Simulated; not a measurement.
# In5Ga3As8: levels of theory, part 2 of 2

Aim: for In5Ga3As8, compare levels of theory; the runs are relaxing the atoms and single point.

unnamed code; DFT PBEsol, scalar-relativistic, plane waves, PAW, and further levels as typed in the inputs.

## 5. Single point: HSE06, no spin

It takes the final geometry of step 2.

input.yaml reads:

```yaml
crystal:
  lattice:
    - [0.0, 5.9064, 5.9064]
    - [5.9064, 0.0, 5.9064]
    - [5.9064, 5.9064, 0.0]
  atoms:
    - { symbol: In, position: [-0.0005041335, 0.0005041335, -0.0005041335] }
    - { symbol: In, position: [-0.0005041335, 0.0005041335, 0.5005041335] }
    - { symbol: In, position: [0.0, 0.5, 0.0] }
    - { symbol: Ga, position: [-0.0006497416, 0.4993502584, 0.5006497416] }
    - { symbol: As, position: [0.1411129578, 0.1196106203, 0.119638211] }
    - { symbol: As, position: [0.1349030789, 0.1346543807, 0.6152212702] }
    - { symbol: As, position: [0.119638211, 0.619638211, 0.1411129578] }
    - { symbol: As, position: [0.119638211, 0.619638211, 0.6196106203] }
    - { symbol: Ga, position: [0.5006497416, 0.0006497416, -0.0006497416] }
    - { symbol: Ga, position: [0.5, 0.0, 0.5] }
    - { symbol: In, position: [0.5005041335, 0.4994958665, -0.0005041335] }
    - { symbol: In, position: [0.5005041335, 0.4994958665, 0.5005041335] }
    - { symbol: As, position: [0.6152212702, 0.1152212702, 0.1349030789] }
    - { symbol: As, position: [0.6152212702, 0.1152212702, 0.6346543807] }
    - { symbol: As, position: [0.6196106203, 0.6411129578, 0.119638211] }
    - { symbol: As, position: [0.6346543807, 0.6349030789, 0.6152212702] }
scf:
  occupations: { method: gaussian, width: 0.01 }
  n_extra_bands: 12
output:
  eigenvalues: true
  eigenstates: { kpoints: [[0, 0, 0]], e_range: [-2, 2] }
  write_density: true
  write_potential: true
  elf: true
  volumetric_format: npy
hamiltonian:
  xc: hse06
kpoints:
  mp_grid: { grid: [3, 3, 3] }
```

The run is started by

```sh
$ dft run input.yaml --threads 16 --pin off --max-ram 49152MiB --backend cpu --events-out ev --progress --plain --runs-dir out
```

Log:

```text
Warning: RAYON_NUM_THREADS=16 ignored (pool sized by the plan → 16); use --threads N
scf.n_extra_bands = 12 over 112 filled bands (N_el = 224.0): the run solves 124 bands
Engine: dft, x86_64-unknown-linux-gnu
Pseudopotentials: kind: paw
Pseudopotential: In, paw, valence charge 13, recommended cutoff 420 eV (normal), In.paw
Pseudopotential: Ga, paw, valence charge 13, recommended cutoff 420 eV (normal), Ga.paw
Pseudopotential: As, paw, valence charge 15, recommended cutoff 420 eV (normal), As.paw
Functional definition: HSE06
  parameter a = 0.25
  parameter omega = 0.11/bohr
  exchange = pbe_x - a*pbe_x_sr(omega) + a*exact_x_sr(omega)
  correlation = pbe_c
Crystal: 16 atoms, lattice volume = 412.096 Å³
Basis set: ecut = 420 eV, 7991 PW (Γ)
Bands: 124, of which v1, the nominal top of the filled ones, is band 112 counted from 1 (111 counted from 0)
Symmetry: 8 space group operations
Space group: I-4m2 (ITA 119), of the structure as read, at distance tolerance 7.4e-5 Å
k-points: 6 of 27 (time reversal used)
Non-local potential: In, projectors of the file, l = 0: 2, l = 1: 2, l = 2: 2, l = 3: 2
Non-local potential: Ga, projectors of the file, l = 0: 2, l = 1: 2, l = 2: 3, l = 3: 1
Non-local potential: As, projectors of the file, l = 0: 2, l = 1: 2, l = 2: 3, l = 3: 1
PAW form: soft (Blöchl's): semilocal exchange-correlation on the pseudo side does not see the compensation charge
PAW frozen core: In, regenerated for the run's functional, and the local potential with it (the file was generated under x = pbe(κ = 0.804, μ = 0.2195149727645171), c = pbe(β = 0.06672455060314922))
PAW frozen core: Ga, regenerated for the run's functional, and the local potential with it (the file was generated under x = pbe(κ = 0.804, μ = 0.2195149727645171), c = pbe(β = 0.06672455060314922))
PAW frozen core: As, regenerated for the run's functional, and the local potential with it (the file was generated under x = pbe(κ = 0.804, μ = 0.2195149727645171), c = pbe(β = 0.06672455060314922))
PAW one-centre angular grid: In, 590 points (default); XC on 64 Gauss nodes
PAW one-centre angular grid: Ga, 590 points (default); XC on 64 Gauss nodes
PAW one-centre angular grid: As, 590 points (default); XC on 64 Gauss nodes
Initial density: superposition of atomic densities (neutral atoms: chi_scale 0, normalization atom), corrected by the library's trained network
Initial wavefunctions: pseudopotential atomic-orbital guess
Functional: x = pbe(κ = 0.804, μ = 0.2195149727645171), c = pbe(β = 0.06672455060314922), warm-up for x = pbe(κ = 0.804, μ = 0.2195149727645171) + 0.25 (exact − pbe) at short range (hse, ω = 0.20786987370883472 Å⁻¹), c = pbe(β = 0.06672455060314922); HSE06 as pw.x's `hse` composes it (authors' and Libxc's form: `xc: wpbeh`)
SCF iter   1: F=—  HF=-78191.189197 eV  |F-HF|=—  |Δ(HF+E_count)|=         —  Δρ=1.97e-3  dr2=3.67e-2  ethr=1.77e-3  ⟨swp⟩=6.7  Hψ=2966  notcnv=0
preconditioner: auto → Kerker (q_TF=auto, 2.465 Å⁻¹)  [metal: Δε(μ)=0.000 eV  Ē_g=13.025 eV  σ=0.010 eV  W_gap=0.00  n_scr=112 (ndim 8)  ℏωp=22.0 eV  f_vac=0.094  D(μ)=8.36/eV (n_scr^D=58)]
SCF iter   2: F=—  HF=-78191.183407 eV  |F-HF|=—  |Δ(HF+E_count)|=   5.79e-3  Δρ=1.10e-3  dr2=1.30e-2  ethr=1.64e-5  ⟨swp⟩=4.7  Hψ=1926  notcnv=0  defer=2
SCF iter   3: F=—  HF=-78191.181379 eV  |F-HF|=—  |Δ(HF+E_count)|=   2.03e-3  Δρ=4.71e-4  dr2=2.71e-3  ethr=5.81e-6  ⟨swp⟩=4.7  Hψ=1841  notcnv=0  defer=2
SCF iter   4: F=—  HF=-78191.181093 eV  |F-HF|=—  |Δ(HF+E_count)|=   2.87e-4  Δρ=2.40e-4  dr2=6.88e-4  ethr=1.21e-6  ⟨swp⟩=4.3  Hψ=1902  notcnv=0  defer=1
SCF iter   5: F=—  HF=-78191.181229 eV  |F-HF|=—  |Δ(HF+E_count)|=   1.36e-4  Δρ=1.32e-4  dr2=1.86e-4  ethr=3.07e-7  ⟨swp⟩=5.5  Hψ=1727  notcnv=0  defer=5
SCF iter   6: F=—  HF=-78191.181274 eV  |F-HF|=—  |Δ(HF+E_count)|=   4.58e-5  Δρ=6.59e-5  dr2=3.82e-5  ethr=8.29e-8  ⟨swp⟩=4.2  Hψ=1937  notcnv=0
SCF iter   7: F=—  HF=-78191.181277 eV  |F-HF|=—  |Δ(HF+E_count)|=   2.90e-6  Δρ=3.36e-5  dr2=1.01e-5  ethr=1.70e-8  ⟨swp⟩=4.2  Hψ=1967  notcnv=0  defer=1
SCF iter   8: F=—  HF=-78191.181278 eV  |F-HF|=—  |Δ(HF+E_count)|=   7.98e-7  Δρ=1.35e-5  dr2=2.54e-6  ethr=4.51e-9  ⟨swp⟩=3.5  Hψ=1881  notcnv=0
SCF iter   9: F=—  HF=-78191.181278 eV  |F-HF|=—  |Δ(HF+E_count)|=   2.43e-8  Δρ=8.36e-6  dr2=6.50e-7  ethr=1.13e-9  ⟨swp⟩=4.0  Hψ=2057  notcnv=0
SCF iter  10: F=—  HF=-78191.181278 eV  |F-HF|=—  |Δ(HF+E_count)|=   4.71e-8  Δρ=5.59e-6  dr2=2.18e-7  ethr=2.90e-10  ⟨swp⟩=4.0  Hψ=1912  notcnv=0
[... 4 lines left out ...]
SCF 1 converged in 14 iterations: F = -78191.181278 eV  dr2 = 3.40e-10
Initial density: handed on by an earlier stage of this run
Initial wavefunctions: those handed on with the density
Functional: x = pbe(κ = 0.804, μ = 0.2195149727645171) + 0.25 (exact − pbe) at short range (hse, ω = 0.20786987370883472 Å⁻¹), c = pbe(β = 0.06672455060314922); HSE06 as pw.x's `hse` composes it (authors' and Libxc's form: `xc: wpbeh`)
Exchange kernel: α = 0.2500, screened, ω = 0.2079 Å⁻¹, Wigner–Seitz truncation, v(0) = 1046.7775 eV·Å³, q-mesh 3×3×3, nearest image of the exchange supercell L = 25.06 Å, pair-density grid 32×32×32, without the augmentation charges, whose exchange is taken in its separable form by FFT convolution over the k-point mesh (sized by the pseudopotential files, 48×48×48 at the most), smooth part of the exact exchange by density-matrix convolution
Frozen-core exchange: fock
[... 2 lines left out ...]
eigensolver tolerance schedule calibrated: the retry pair's looser diagonalisation under-reported the residual by θ = 0.39 (0.11/decade); ethr = c·dr2/N_el runs at the constant in force after the calibration composes with the one it found (an armed cap, an earlier calibration), c = 7.8e-2
preconditioner: auto → none  [insulator: Δε(μ)=0.511 eV  Ē_g=15.160 eV  σ=0.010 eV  W_gap=1.00  n_scr=112 (ndim 8)  ℏωp=22.0 eV  f_vac=0.087  D(μ)=0.00/eV (n_scr^D=0)]
[... 4 lines left out ...]
iter 6 solved again at ethr=7.53e-9 eV; its pass at ethr=5.34e-7 eV (dr2=2.16e-5 eV) is discarded
SCF iter   6: F=—  HF=-78222.626210 eV  |F-HF|=—  |Δ(HF+E_count)|=   9.19e-4  Δρ=8.37e-5  dr2=2.18e-4  ethr=7.53e-9  ⟨swp⟩=4.3  Hψ=3776  notcnv=0
SCF iter   7: F=—  HF=-78222.627713 eV  |F-HF|=—  |Δ(HF+E_count)|=   1.50e-3  Δρ=1.51e-4  dr2=9.70e-5  ethr=7.30e-9  ⟨swp⟩=5.2  Hψ=2993  notcnv=0
SCF iter   8: F=-78222.627679 eV  HF=-78222.627683 eV  |F-HF|=3.60e-6  |Δ(HF+E_count)|=   3.01e-5  Δρ=1.62e-5  dr2=8.78e-6  ethr=7.30e-9  ⟨swp⟩=5.0  Hψ=2095  notcnv=0
SCF 2 stopped early in 8 iterations: F = -78222.627679 eV  dr2 = 8.78e-6
hybrid outer 1: dexx = +8.988e-2 eV, tail = 5.23e-4 eV
Exchange kernel: α = 0.2500, screened, ω = 0.2079 Å⁻¹, Wigner–Seitz truncation, v(0) = 1046.7775 eV·Å³, q-mesh 3×3×3, nearest image of the exchange supercell L = 25.06 Å, pair-density grid 32×32×32, without the augmentation charges, whose exchange is taken in its separable form by FFT convolution over the k-point mesh (sized by the pseudopotential files, 48×48×48 at the most), smooth part of the exact exchange by density-matrix convolution
Frozen-core exchange: fock
SCF iter   1: F=—  HF=-78222.628826 eV  |F-HF|=—  |Δ(HF+E_count)|=         —  Δρ=5.78e-5  dr2=1.35e-5  ethr=1.17e-6  ⟨swp⟩=4.7  Hψ=1600  notcnv=0
preconditioner: auto → none  [insulator: Δε(μ)=0.623 eV  Ē_g=15.095 eV  σ=0.010 eV  W_gap=1.00  n_scr=112 (ndim 8)  ℏωp=22.0 eV  f_vac=0.089  D(μ)=0.00/eV (n_scr^D=0)]
SCF iter   2: F=—  HF=-78222.628836 eV  |F-HF|=—  |Δ(HF+E_count)|=   1.03e-5  Δρ=2.92e-5  dr2=7.34e-6  ethr=4.02e-9  ⟨swp⟩=4.7  Hψ=2682  notcnv=0
SCF iter   3: F=—  HF=-78222.628835 eV  |F-HF|=—  |Δ(HF+E_count)|=   8.32e-7  Δρ=1.12e-5  dr2=4.99e-6  ethr=1.19e-9  ⟨swp⟩=3.2  Hψ=1675  notcnv=0
SCF iter   4: F=—  HF=-78222.628926 eV  |F-HF|=—  |Δ(HF+E_count)|=   9.04e-5  Δρ=1.37e-5  dr2=1.18e-6  ethr=1.59e-10  ⟨swp⟩=5.0  Hψ=3041  notcnv=0
SCF iter   5: F=—  HF=-78222.628925 eV  |F-HF|=—  |Δ(HF+E_count)|=   3.61e-7  Δρ=3.94e-6  dr2=2.92e-7  ethr=1.59e-10  ⟨swp⟩=4.5  Hψ=2027  notcnv=0
SCF iter   6: F=-78222.628925 eV  HF=-78222.628925 eV  |F-HF|=2.03e-8  |Δ(HF+E_count)|=   6.47e-8  Δρ=1.85e-6  dr2=9.46e-8  ethr=9.88e-11  ⟨swp⟩=4.0  Hψ=1638  notcnv=0
SCF 3 converged in 6 iterations: F = -78222.628925 eV  dr2 = 9.46e-8
hybrid outer 2: dexx = +9.230e-6 eV, tail = 4.19e-7 eV, Δε = 3.06e-3 eV (about 1.40e-4 eV left of the loop's levels)
NSCF: frozen V_eff on 1 k-points
hybrid SCF converged: 2 outer / 14 inner (+14 warm-up), last move |dexx| = 9.23e-6 eV, tail = 4.19e-7 eV
Stability not checked: this state was not tested for a lower state beside it, because the functional holds exact exchange (a hybrid, or Hartree-Fock), whose exchange loop this test does not read (fock_operator; see scf.lower_state_search)
Free energy (F): -78222.628926 eV
Frozen-core exchange: fock
Harris-Foulkes:  -78222.628926 eV  (|F-HF|=2.03e-8)
Internal energy: -78222.628926 eV  (E = F + TS)
E sigma→0 (E₀):  -78222.628926 eV
Fermi energy:    7.901551 eV
--- Per-component energies (eV) ---
  E_band       = -3056.832176
  E_kinetic    = 2384.837112
  E_local      = -28311.548770  (includes V_loc(G=0)·N_el)
  E_nonlocal   = -2251.501573
  E_hartree    = 13962.811996
  E_xc         = -1531.375122
  E_vxc        = -1043.655289  (∫ρ·V_xc dr)
  E_exx        = -796.040635  (= α·E_x^exact, valence–valence)
  E_paw        = -41050.278360  (= ΣΔE_a)
  E_vpaw       = -168.513440  (= ΣTr[D̂ρ^β])
  E_aug_tail   = -0.000164  (compensation charges beyond the density's cutoff)
  E_ewald      = -20626.344339
  E_core_change = -3.189069  (= ΣΔE_core)
  E_smearing   = -0.000000  (= −TS)
  E_closure    = -0.000000  (closes the sum)
  Σ components = -78222.628926   (vs F -78222.628926, Δ=0.00e0)
--- Band table (eV; the first three rows and the last of 6) ---
  k-point 0: bands = ["-30.9847", "-30.9841", "-30.9841", "-30.9839", "-30.9820", "-30.9819", "-30.9813", "-30.9813", "-30.9776", "-30.9772", "-30.9772", "-30.9769", "-30.9697", "-30.9697", "-30.9697", "-30.9696", "-30.9695", "-30.9694", "-30.9694", "-30.9694", "-30.8107", "-30.8104", "-30.8101", "-30.8101", "-30.8058", "-30.8057", "-30.8056", "-30.8056", "-30.8055", "-30.8054", "-30.8050", "-30.8050", "-30.7952", "-30.7951", "-30.7951", "-30.7951", "-30.7950", "-30.7948", "-30.7948", "-30.7945", "-10.0011", "-10.0011", "-9.9999", "-9.9462", "-9.9437", "-9.9437", "-9.9284", "-9.9256", "-9.9256", "-9.9246", "-9.9185", "-9.8693", "-9.8682", "-9.8582", "-9.8579", "-8.7306", "-8.6955", "-8.6955", "-8.6687", "-8.6654", "-8.6106", "-8.6106", "-8.5582", "-8.5582", "-8.5518", "-8.5474", "-8.5245", "-8.5094", "-8.5094", "-8.5032", "-8.4979", "-8.4692", "-8.4676", "-8.4676", "-8.4539", "-8.4438", "-8.4374", "-8.4374", "-8.4221", "-8.3900", "-5.7890", "-4.1270", "-4.0629", "-4.0347", "-4.0347", "-3.3702", "-3.3702", "-3.3665", "0.3415", "0.7190", "0.7516", "1.1108", "1.1108", "1.1963", "1.2461", "4.7670", "4.8252", "4.8252", "4.9325", "4.9325", "5.0569", "6.1530", "6.1530", "6.3036", "6.4851", "6.4851", "6.5528", "6.6542", "6.7177", "7.5252", "7.5892", "7.5892", "8.2138", "8.8802", "9.1827", "9.3841", "9.3841", "9.6848", "9.6848", "9.6888", "10.0017", "10.1199", "10.3076", "12.1792"]
  k-point 1: bands = ["-30.9847", "-30.9842", "-30.9841", "-30.9840", "-30.9820", "-30.9818", "-30.9814", "-30.9813", "-30.9775", "-30.9772", "-30.9772", "-30.9770", "-30.9697", "-30.9697", "-30.9696", "-30.9696", "-30.9695", "-30.9695", "-30.9695", "-30.9694", "-30.8107", "-30.8104", "-30.8102", "-30.8102", "-30.8057", "-30.8056", "-30.8056", "-30.8056", "-30.8055", "-30.8054", "-30.8051", "-30.8050", "-30.7952", "-30.7951", "-30.7951", "-30.7951", "-30.7949", "-30.7948", "-30.7948", "-30.7946", "-10.0008", "-10.0004", "-9.9986", "-9.9447", "-9.9434", "-9.9434", "-9.9297", "-9.9277", "-9.9254", "-9.9238", "-9.9183", "-9.8691", "-9.8685", "-9.8581", "-9.8579", "-8.7216", "-8.6901", "-8.6831", "-8.6678", "-8.6591", "-8.6137", "-8.6062", "-8.5764", "-8.5567", "-8.5497", "-8.5431", "-8.5266", "-8.5170", "-8.5160", "-8.5098", "-8.4901", "-8.4747", "-8.4647", "-8.4625", "-8.4578", "-8.4467", "-8.4439", "-8.4393", "-8.4239", "-8.3938", "-5.4725", "-4.6620", "-3.9730", "-3.9214", "-3.9133", "-3.6047", "-3.5756", "-3.5688", "0.7454", "0.9672", "1.1172", "1.4193", "1.5129", "1.5916", "2.2570", "4.2519", "4.3282", "4.4010", "4.8453", "4.9469", "5.1269", "5.1479", "5.1800", "5.1818", "5.3063", "5.8748", "5.9108", "6.0771", "6.6723", "6.7419", "7.2348", "7.2495", "9.2307", "9.6114", "10.1103", "10.1128", "10.1946", "10.5094", "10.5839", "10.6099", "11.4824", "11.5209", "11.6313", "12.4832"]
  k-point 2: bands = ["-30.9846", "-30.9843", "-30.9842", "-30.9839", "-30.9818", "-30.9818", "-30.9815", "-30.9814", "-30.9775", "-30.9773", "-30.9772", "-30.9770", "-30.9697", "-30.9697", "-30.9697", "-30.9696", "-30.9695", "-30.9695", "-30.9695", "-30.9694", "-30.8106", "-30.8104", "-30.8103", "-30.8102", "-30.8057", "-30.8057", "-30.8056", "-30.8056", "-30.8055", "-30.8054", "-30.8051", "-30.8050", "-30.7952", "-30.7952", "-30.7951", "-30.7951", "-30.7950", "-30.7948", "-30.7947", "-30.7946", "-10.0007", "-10.0002", "-9.9972", "-9.9435", "-9.9434", "-9.9433", "-9.9296", "-9.9294", "-9.9270", "-9.9234", "-9.9182", "-9.8691", "-9.8686", "-9.8581", "-9.8581", "-8.7175", "-8.6891", "-8.6765", "-8.6623", "-8.6530", "-8.6117", "-8.6070", "-8.5882", "-8.5573", "-8.5491", "-8.5473", "-8.5271", "-8.5245", "-8.5161", "-8.5085", "-8.4855", "-8.4704", "-8.4687", "-8.4632", "-8.4602", "-8.4480", "-8.4453", "-8.4421", "-8.4237", "-8.3948", "-5.3653", "-4.3119", "-4.2941", "-4.1132", "-4.0597", "-4.0242", "-3.3291", "-3.3236", "0.7735", "0.9965", "1.3303", "1.6826", "1.7915", "1.8119", "2.3586", "4.2095", "4.3066", "4.3582", "4.3769", "4.6741", "4.6961", "4.9208", "5.0446", "5.0908", "5.3891", "5.4290", "6.2563", "6.3107", "6.4059", "6.5214", "6.6939", "6.7648", "9.8963", "10.3822", "10.4849", "10.6558", "10.7128", "10.7662", "11.0082", "11.1766", "11.2953", "11.3710", "11.7476", "11.8603"]
  k-point 5: bands = ["-30.9846", "-30.9842", "-30.9841", "-30.9840", "-30.9820", "-30.9818", "-30.9814", "-30.9813", "-30.9775", "-30.9772", "-30.9772", "-30.9770", "-30.9697", "-30.9697", "-30.9696", "-30.9696", "-30.9695", "-30.9695", "-30.9695", "-30.9695", "-30.8106", "-30.8105", "-30.8102", "-30.8102", "-30.8057", "-30.8056", "-30.8056", "-30.8056", "-30.8056", "-30.8055", "-30.8051", "-30.8050", "-30.7952", "-30.7951", "-30.7951", "-30.7951", "-30.7949", "-30.7948", "-30.7947", "-30.7947", "-10.0005", "-10.0002", "-9.9984", "-9.9447", "-9.9431", "-9.9431", "-9.9297", "-9.9276", "-9.9252", "-9.9237", "-9.9182", "-9.8689", "-9.8686", "-9.8581", "-9.8578", "-8.7094", "-8.6898", "-8.6783", "-8.6772", "-8.6536", "-8.6162", "-8.6069", "-8.5755", "-8.5527", "-8.5499", "-8.5432", "-8.5297", "-8.5217", "-8.5180", "-8.5129", "-8.4855", "-8.4778", "-8.4662", "-8.4586", "-8.4573", "-8.4521", "-8.4460", "-8.4371", "-8.4264", "-8.3980", "-4.9959", "-4.8234", "-4.5412", "-4.0377", "-3.9788", "-3.5791", "-3.5162", "-3.5044", "0.7309", "1.1429", "1.5038", "1.6024", "2.0865", "2.7825", "2.9498", "3.4429", "3.7442", "3.9524", "4.0946", "4.3534", "4.5952", "5.1557", "5.1570", "5.3099", "5.5090", "5.5526", "5.8218", "5.8594", "5.8613", "5.9498", "6.3143", "7.0953", "10.0817", "10.5519", "10.9413", "10.9810", "11.4654", "11.5665", "11.7874", "11.8025", "11.8550", "11.9514", "12.0224", "12.0749"]
```

Run time: 7.6 min. Hardware: 16 threads of AMD EPYC (Zen 3), shared host; peak memory 7.2 GiB.

The maps below are laid out on this run's own conventional cell (a, b, c = 8.353, 8.353, 11.813 Å).

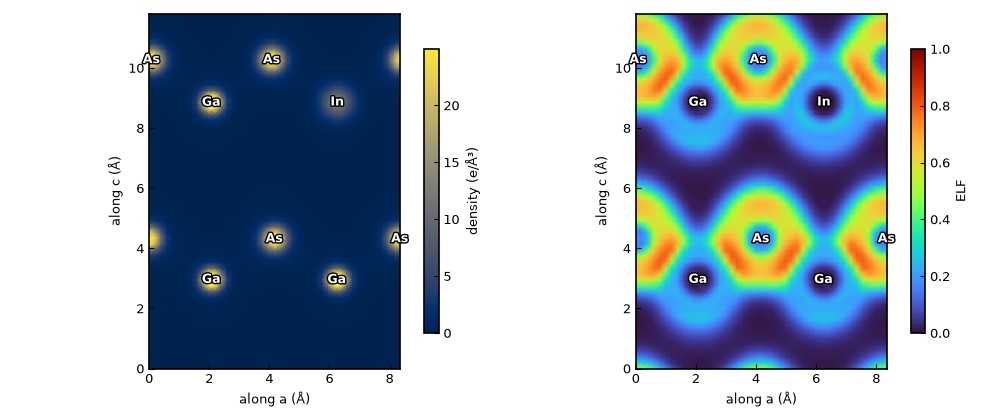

Density (left) and ELF (right) in a lattice plane of the grid's cell (edges 8.35 and 11.81 Å, at 0.250 of the third edge), which holds In and Ga and As. Only atoms in the plane are labelled; the density scale stops at 24.96 e/Å³. Both are smooth fields of the valence electrons: close to the nuclei they are not physical.

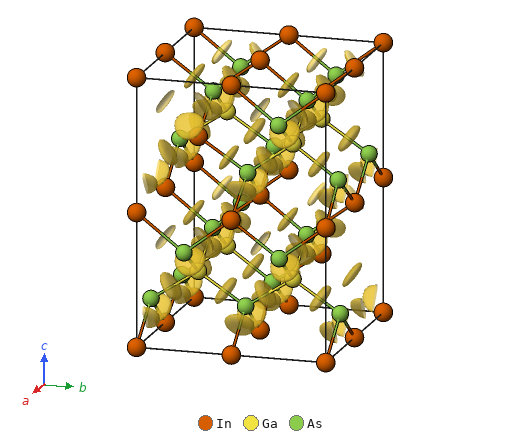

Surface of ELF = 0.72, drawn in one cell.

Outside the cores ELF peaks at 0.80 on the As–Ga line, 1.1 Å from As; 0.78 on the As–In line, 1.1 Å from As.

## 6. Summary of results

What follows sums up all 2 parts.

| step | level | volume (Å³/atom) | pressure (GPa) | energy (eV) | gap on the mesh (eV) | time |
| --- | --- | --- | --- | --- | --- | --- |
| 2 | PBEsol | 25.76 | 0.8 | -77364.215 | n/a | 98 s |
| 3 | r2SCAN | 25.76 | n/a | -78352.612 | 0.29 | 52 s |
| 4 | r2SCAN with spin-orbit coupling | 25.76 | n/a | -78273.084 | 0.18 | 4.4 min |
| 5 | HSE06 | 25.76 | n/a | -78222.629 | 0.62 | 7.6 min |

Totals of different systems or levels have different zeros; only balanced differences at one level mean anything.

The rows set the runs side by side; convergence of the settings was not tested in this session.
